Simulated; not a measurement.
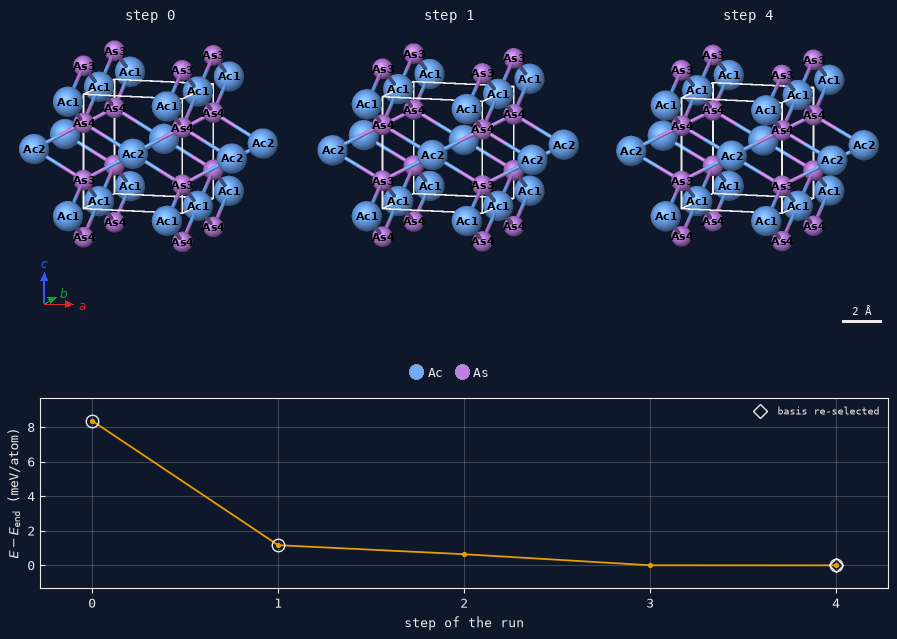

Frames of a relaxation of a crystal of AcAs (built on the PtS type), marked on the history of the run. The picture is a ball-and-stick view of the cell of the calculation, seen slightly off an axis.

These are results of DFT PBEsol, scalar-relativistic, plane waves, PAW, not measurements.

Input file:
```yaml
crystal:
  lattice:
    - [5.3292422957, 0.0, 0.0]
    - [0.0, 5.3292422957, 0.0]
    - [0.0, 0.0, 5.9521673379]
  atoms:
    - { symbol: Ac, position: [0.0, 0.5, 0.0] }
    - { symbol: Ac, position: [0.5, 0.0, 0.5] }
    - { symbol: As, position: [0.0, 0.0, 0.25] }
    - { symbol: As, position: [0.0, 0.0, 0.75] }
basis:
  ecutwfc: 600
  ecutrho_ratio: 5
kpoints:
  mp_grid: { grid: [6, 6, 6] }
hamiltonian:
  xc: pbesol
scf:
  occupations: { method: gaussian, width: 0.05 }
output:
  forces: true
  stress: true
  eigenvalues: true
relax:
  f_tol: 0.01
  max_steps: 40
  cell: { stress_tol: 0.1, fix: [volume] }
```

Run as
```bash
dft run input.yaml --threads 4 --pin off --max-ram 4096MiB --backend cpu --events-out ev --progress --plain --runs-dir out
```

Q: Describe the path.

A: No atom moves by more than 0.005 Å relative to the cell. The drawn cell changes at constant volume: a = b 5.329 → 5.416 Å (+1.6 %), c 5.952 → 5.762 Å (−3.2 %). Among the contacts that change: Ac1–As3 3.052 → 3.067 Å. Bond angles that change, for instance: As3–Ac1–As3 121.6° → 124.0°, Ac1–As3–Ac1 121.6° → 124.0°, As3–Ac1–As4 58.4° → 56.0°. The space group stays P4_2/mmc (No. 131). The energy falls by 8.4 meV per atom in 3 accepted moves (4 points after the start). All forces vanish by symmetry, so only the cell relaxes. Pressure: −0.05 GPa at the start and −0.20 GPa at the end. At 1 point the geometry stayed and the basis and grid were re-selected for the new cell (energy shift of less than 0.05 meV per atom at most each time). The run took 34 s on 4 threads of Intel(R) Xeon(R) Platinum 8375C CPU @ 2.90GHz (Ice Lake), on a shared host, peak memory 1.2 GiB. From step 0 to 1: energy −7.2 meV per atom. From step 1 to 4: energy −1.2 meV per atom.
